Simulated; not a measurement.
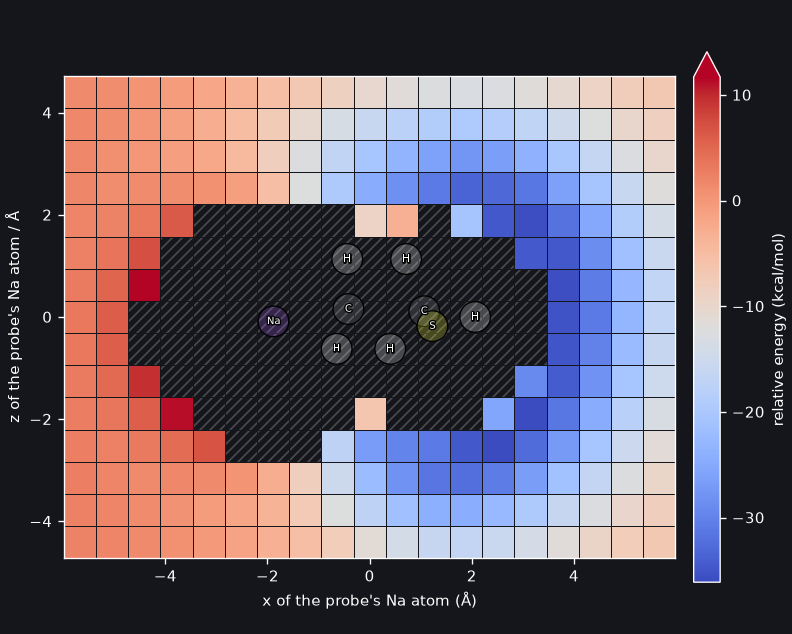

Energy landscape of C₂H₅NaS (SMILES CS[CH2][Na]) with the probe Na+. The probe is moved over the plane through the molecule's long axis and the normal of its main plane. First axis: x of the probe's Na atom. Second axis: z of the probe's Na atom. Nothing is relaxed (molecule and probe rigid). Grid: 19 × 15 points. At 77 points there is no value (left out of the scan, as a rule where atoms come close). Points are written as (first, second). Energies: kcal/mol, counted from molecule and probe far apart, each relaxed in its own basis (no counterpoise correction). Energies and slopes of some neighbouring points disagree (a jump in structure or state, or too coarse a mesh). Level of theory: RKS PBE0-D4/def2-SVP.

In the figure: one coloured cell a grid point, labelled circles for the molecule's atoms, projected on the plane, one colour for all values above the top of the scale, hatched blanks where no value was computed. 

Describe this landscape.

Answer. The lowest grid point is at (2.52 Å, −2.52 Å) [nearest 1 S at 2.73 Å], −36.1 kcal/mol from molecule and probe far apart, each relaxed in its own basis (no counterpoise correction). The highest grid point, (−4.41 Å, 0.63 Å) [nearest 1 Na at 2.69 Å], lies 47.8 kcal/mol above the lowest.

The input of one point:

```yaml
crystal:
  periodic: [false, false, false]
  atoms:
    - { symbol: C, position_ang: [1.069985, 1.205342, 0.111714] }
    - { symbol: S, position_ang: [1.228185, -0.574723, -0.179194] }
    - { symbol: C, position_ang: [-0.415254, -1.206845, 0.155083] }
    - { symbol: Na, position_ang: [-1.882917, 0.576226, -0.087603] }
    - { symbol: H, position_ang: [2.065658, 1.663186, -0.000426] }
    - { symbol: H, position_ang: [0.714553, 1.421447, 1.134055] }
    - { symbol: H, position_ang: [0.402929, 1.701776, -0.625686] }
    - { symbol: H, position_ang: [-0.438421, -1.714239, 1.134919] }
    - { symbol: H, position_ang: [-0.645807, -1.953246, -0.624198] }
    - { symbol: Na, position_ang: [2.52, 0.0, -2.52] }
total_charge: 1
basis:
  gaussian: { orbitals: def2-SVP }
hamiltonian:
  xc: pbe0
  dispersion: d4
output:
  forces: true
```

Each point was launched as `dft run input.yaml --threads 1 --pin off --max-ram 2560MiB --backend cpu --events-out ev --progress --plain --runs-dir out`. The whole map (208 points run) took 42 min on 1 thread of Arm Neoverse N1 (shared host).
